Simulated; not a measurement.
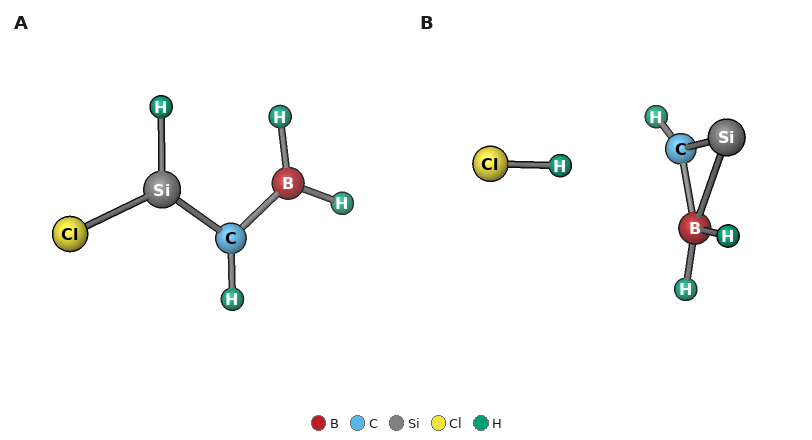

2 stationary structures of one formula. Geometries: PBE0-D4/def2-TZVP. Electronic energies: PBE-D4/def2-TZVPP, without zero-point energy. No frequency run is at hand to confirm each as a minimum. Each is one conformer, not always the lowest.

Which is lowest in energy, and by how much?

A is lowest (Cs); B lies 1.339 eV above it (C1).

Give E(B) − E(A) in eV at these levels too: PBE0-D4/def2-TZVPP; ωB97M-V/def2-TZVPP; RHF-CCSD(T) (frozen core)/def2-TZVPP; PBE0-D4/def2-TZVP; PBE-D4/def2-TZVPP; B3LYP-D4/def2-TZVPP; r2SCAN-D4/def2-TZVPP.

```csv
level,E(B) − E(A) (eV)
PBE0-D4/def2-TZVPP,+1.422
ωB97M-V/def2-TZVPP,+1.361
RHF-CCSD(T) (frozen core)/def2-TZVPP,+1.372
PBE0-D4/def2-TZVP,+1.440
PBE-D4/def2-TZVPP,+1.339
B3LYP-D4/def2-TZVPP,+1.473
r2SCAN-D4/def2-TZVPP,+1.525
```

Cost: 14 timed runs behind this (inputs of 8 atoms) needed 2.8 s to 1.9 min of wall time each (median 7 s), on 2 threads of Arm Neoverse V1. The hosts were shared, and the program was a development build.
